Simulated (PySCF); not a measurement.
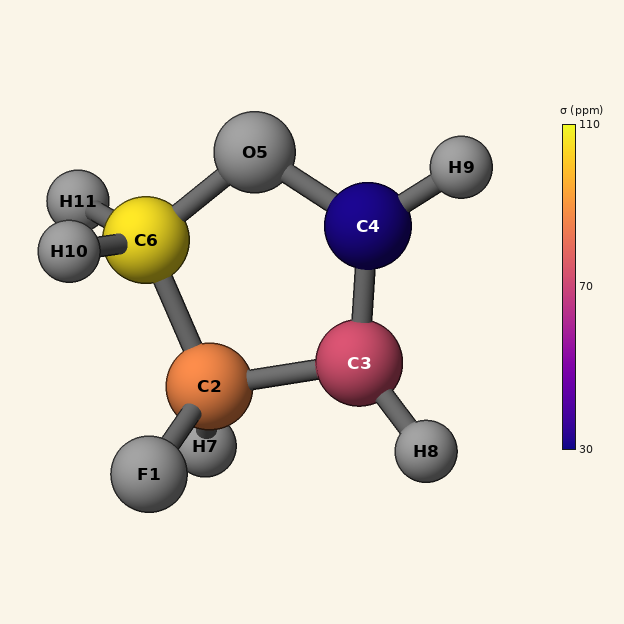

Atoms are coloured by their isotropic NMR shieldings (C only, the others grey). Geometry: a distorted geometry made from a computed GFN2-xTB structure, not a minimum. Level of theory: GIAO PBE0/pcSseg-1 NMR shielding, non-relativistic, gas phase (PySCF 2.14.0).

Q: Which C atom is the most shielded (lowest chemical shift)?

A: C6 (105.3 ppm).

Q: Which C atom is the least shielded (highest chemical shift)?

A: C4 (31.9 ppm).

Q: How wide is the range of C shifts?

A: 73.4 ppm.

List the isotropic NMR shieldings of the C atoms.

```json
{"atom": "C2", "σ (ppm)": "87.0"}
{"atom": "C3", "σ (ppm)": "73.0"}
{"atom": "C4", "σ (ppm)": "31.9"}
{"atom": "C6", "σ (ppm)": "105.3"}
```

The PBE0/pcSseg-1 NMR shielding run behind this (11 atoms in its input) needed 8.9 s of wall time on one thread (processor not recorded).
